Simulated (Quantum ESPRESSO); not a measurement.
# Band gap under strain: puckered PAs monolayer

Runs of a puckered PAs monolayer, by PBE in Quantum ESPRESSO; each point is a run of its own.

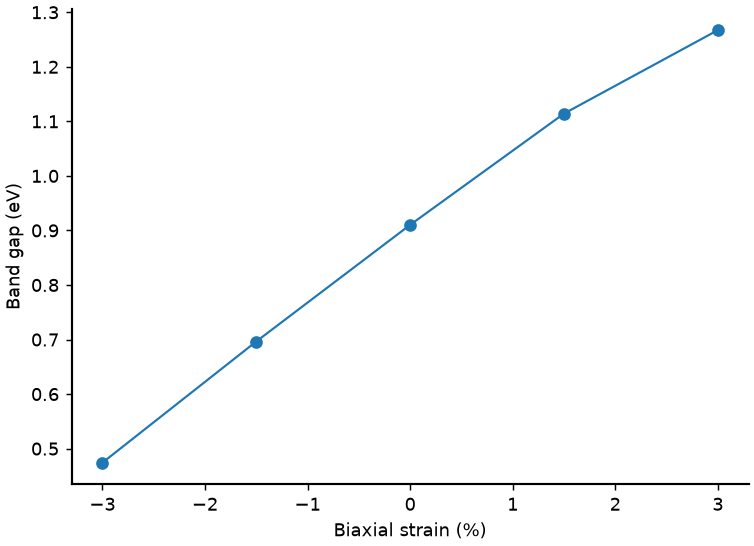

The gap is 0.91 eV in the starting cell, from which the strain counts, 0.47 eV at −3 % and 1.27 eV at +3 %. The gaps are taken between the mesh's k-points, so a finer mesh can make them a little smaller.

Values given without a source come from calculations.

Measured cost: 39 min on 4 MPI ranks of Arm Neoverse N1, shared host (Quantum ESPRESSO, whole script of 5 runs, PBE, AsP, k-mesh 8×12×1, cutoff 76 Ry).

[This study's Quantum ESPRESSO runs used version 7.5.]
